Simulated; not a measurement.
**H$_{2}$Te···CS$_{2}$: density, localisation and related maps**

Input file:

```
crystal:
  periodic: [false, false, false]
  atoms:
    - {symbol: Te, position_ang: [0.021886, -0.861357, -1.719813]}
    - {symbol: H, position_ang: [-0.403120, -0.315530, -3.226488]}
    - {symbol: H, position_ang: [0.318199, 0.691853, -1.230956]}
    - {symbol: S, position_ang: [1.128617, -0.911410, 1.915724]}
    - {symbol: C, position_ang: [0.020136, 0.162012, 2.062292]}
    - {symbol: S, position_ang: [-1.085718, 1.234330, 2.199142]}
basis:
  gaussian: {orbitals: "def2-TZVPPD.json"}
hamiltonian: {xc: pbe0, dispersion: d4}
output: {orbitals: {seedname: orbitals}}
```

Run with:

```sh
dft run in.yaml --threads 4 --pin off --events-out ev --progress --plain --max-ram 9574MiB
```

Geometry: PBE0-D4/def2-TZVP; core potentials replace the inner electrons of Te.

Theory: RKS PBE0-D4/def2-TZVPPD.

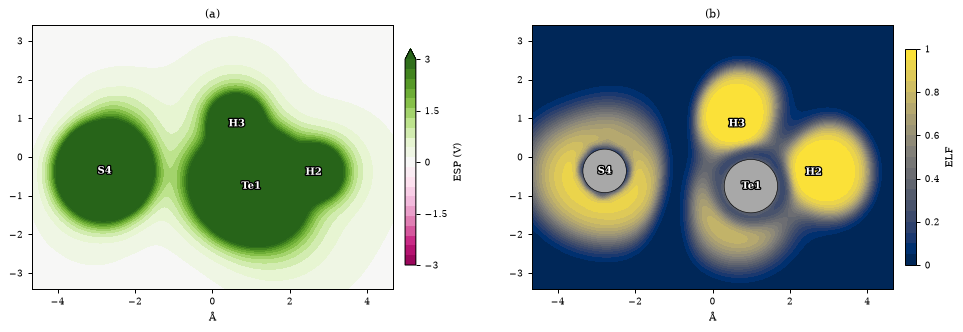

Figure 1. (a) electrostatic potential; (b) electron localisation function on the plane of atoms H2, Te1 and H3. Grey discs cover the atomic cores in the ELF map.

Q: Describe what can be read from this map.

A:
- Atoms in the plane: Te, H and S.
- Te1···S4 (3.80 Å): the ELF dips to about 0 between them: a non-bonded, intermolecular contact.
- Te–H (1.66 Å): the ELF climbs to about 1 towards the hydrogen, as it does in any bond to H.
- The ELF also peaks beside Te1 and S4, away from the bonds: lone-pair regions.
- The potential has no marked negative region in this plane.

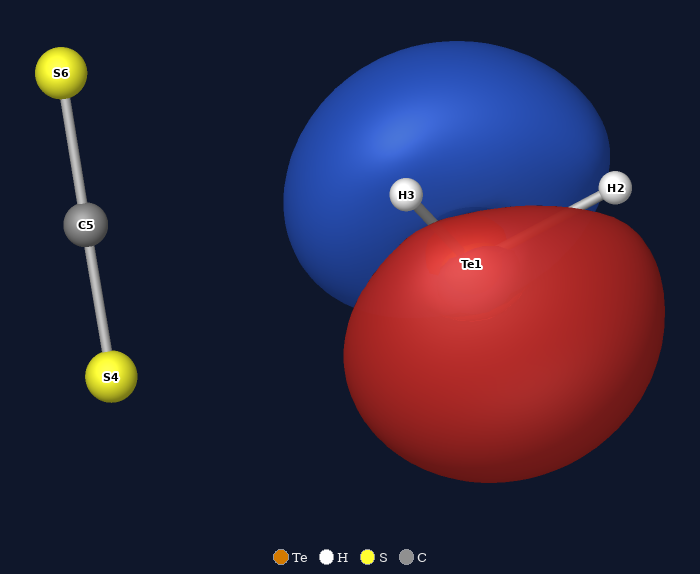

Figure 2. The HOMO at ±0.08 Å⁻³ᐟ² (blue and red are the two phases), seen at a tilt.

Q: What is the character of this orbital?

A: Its weight (Hirshfeld) is mainly on Te1 (about 95 %). Its energy is −6.52 eV.

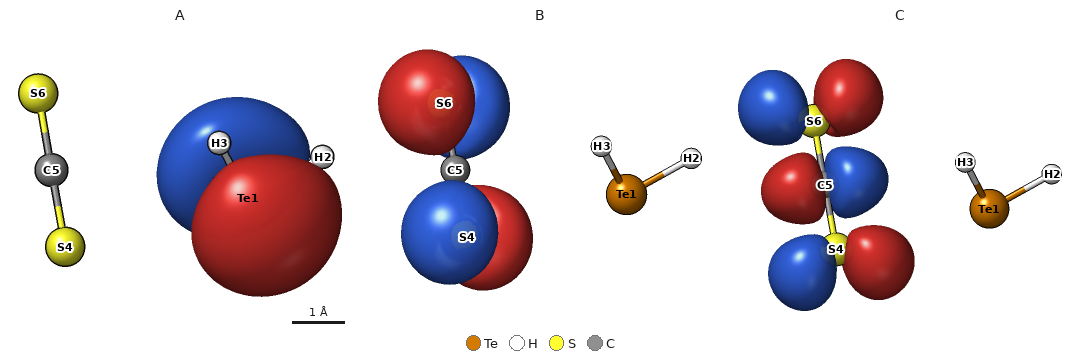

Figure 3. Three frontier orbitals at ±0.1 Å⁻³ᐟ² (blue and red are the two phases), in no order.

Q: Which picture is the HOMO−1, the HOMO and the LUMO?

A: B is the HOMO−1 (−7.94 eV). By Hirshfeld shares it lies mainly on S4 (about 45 %) and S6 (about 45 %); largely a combination of lone pairs on S4 and S6. A is the HOMO (−6.52 eV). By Hirshfeld shares it lies mainly on Te1 (about 95 %). C is the LUMO (−2.17 eV). It lies mainly on S6 (about 35 %), C5 (about 30 %) and S4 (about 30 %); π-antibonding (π*) across S6–C5.

Q: What is the HOMO–LUMO gap?

A: 4.35 eV between the orbital energies.

Cost: the PBE0-D4/def2-TZVPPD run behind this (6 atoms in its input) took 2.3 s on 4 threads of Intel Xeon Platinum 8375C. The host was shared, and the program was a development build.
